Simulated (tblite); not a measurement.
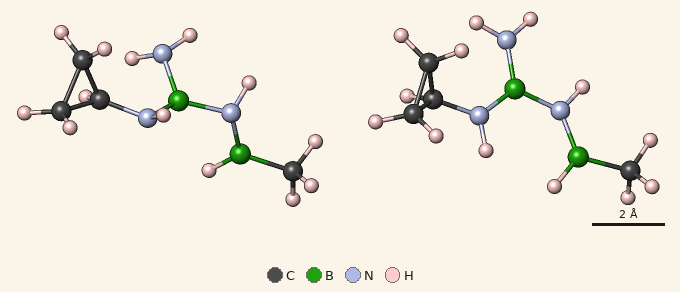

Two geometries of C4H13B2N3, drawn at one scale. One is the start of a relaxation, the other its converged end. Style: ball-and-stick. Shown at a tilt.

All numbers below come from tblite 0.8.0, GFN2-xTB geometry optimisation, gas phase. 

### Which one is relaxed?

The right one is the relaxed one. An H atom moves most after the best rigid fit: 1.90 Å. By element the largest moves are H 1.90 Å, N 0.86 Å, B 0.59 Å, C 0.35 Å. Among the contacts that change: B–N 1.536 → 1.391 Å, B–N 1.535 → 1.410 Å, B–N 1.508 → 1.455 Å, C–C 1.538 → 1.499 Å. Among the angles between lasting bonds that change: B–N–B 113.1° → 131.8°, B–N–C 110.0° → 126.7°, B–N–H 113.4° → 123.9°. Groups turn about B–C by about 65°. Over 156 geometry steps the energy falls by 2.503 eV. The run took 2 s on 1 thread of Arm Neoverse N1, on a shared host.
